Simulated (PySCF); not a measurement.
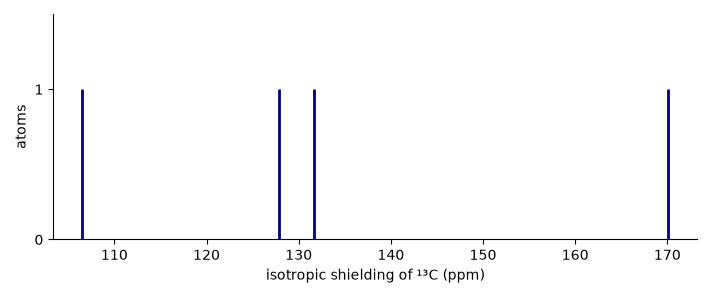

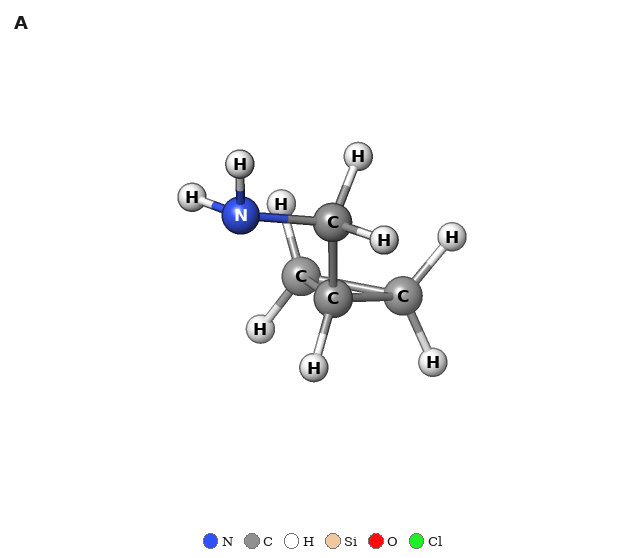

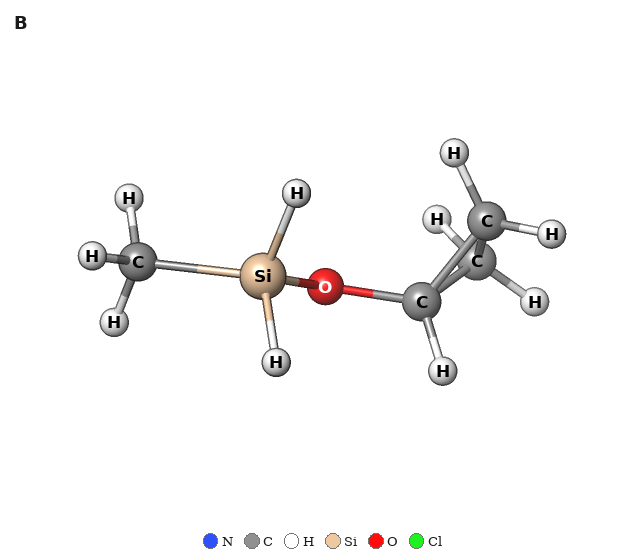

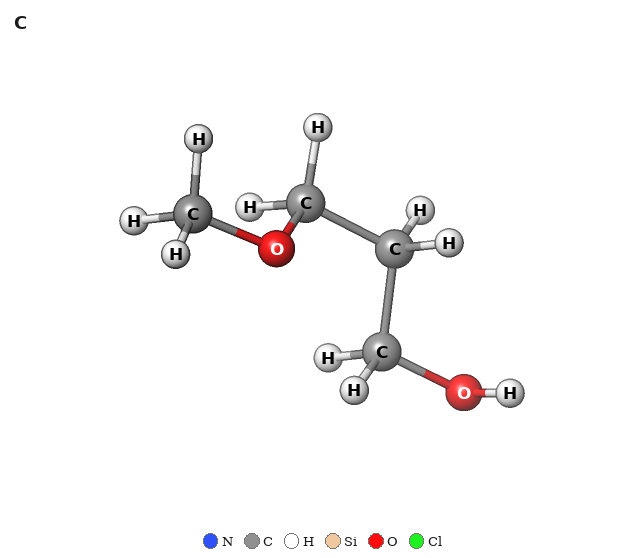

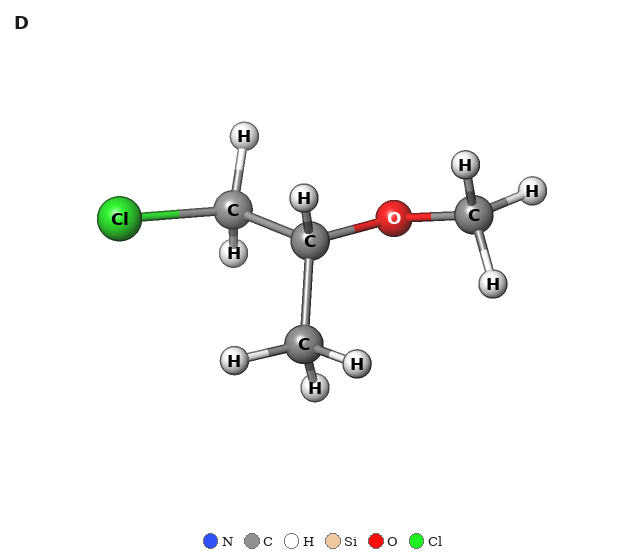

The sticks are computed shieldings of one of the molecules, for one fixed geometry (PBE0-D3(BJ)/def2-SVP) with near-equal lines merged to their mean. Low shielding means a high chemical shift. Method: GIAO PBE0/pcSseg-1 NMR shielding, non-relativistic, IEF-PCM acetone (PySCF 2.14.0).

Which molecule gives this pattern?

Answer. D, `CO[C@H](C)CCl`. Its 4 C atoms give lines at 106.5, 127.9, 131.7, 170.1 ppm.

Timing: 4 timed runs behind this (PBE0/pcSseg-1 NMR shielding; inputs of 14 to 16 atoms) took 16 to 48 s of wall time each, on one thread (processor not recorded).
